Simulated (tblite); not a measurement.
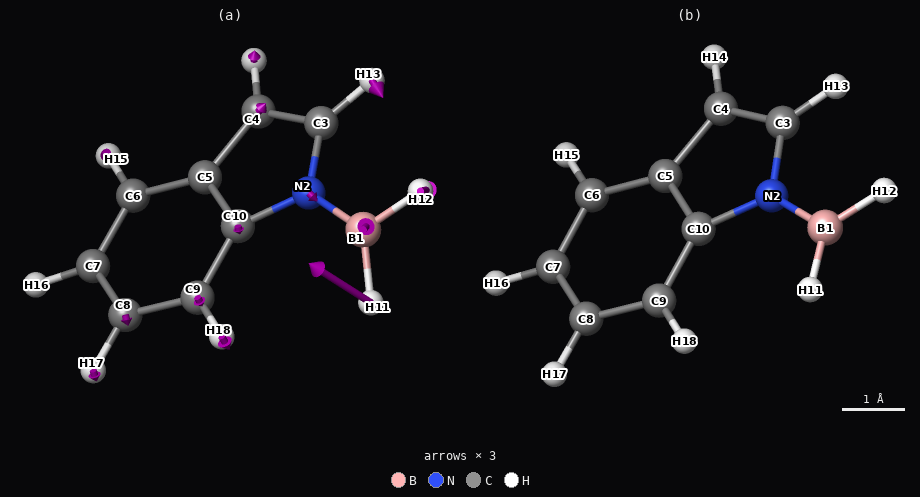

The structure of C₈H₈BN before (left) and after (right) a relaxation, at one scale. The purple arrows give the displacements, 3 times their true length.

A ball-and-stick model, seen at a tilt.

All numbers below come from GFN2-xTB geometry optimisation, gas phase in tblite. 

Describe what moved and what it gained.

Answer. Over 67 geometry steps the energy falls by 17.1 kcal/mol. H11 moves most after the best rigid fit: 0.53 Å. Largest moves by element: H 0.53 Å, B 0.16 Å, C 0.07 Å, N 0.07 Å. Some distances before and after: B1–N2 1.552 → 1.404 Å, N2–C3 1.341 → 1.391 Å, C3–C4 1.393 → 1.350 Å, N2–C10 1.355 → 1.394 Å. Bond angles that change, for instance: N2–C3–H13 127.6° → 119.3°, C4–C3–H13 122.9° → 129.1°, H11–B1–H12 115.9° → 121.8°.

Run time: the GFN2-xTB geometry optimisation behind this (18 atoms in its input) took 0.36 s on one thread of Arm Neoverse V2, with a peak memory of 0.18 GiB. The host was shared with other jobs, which can slow a run.
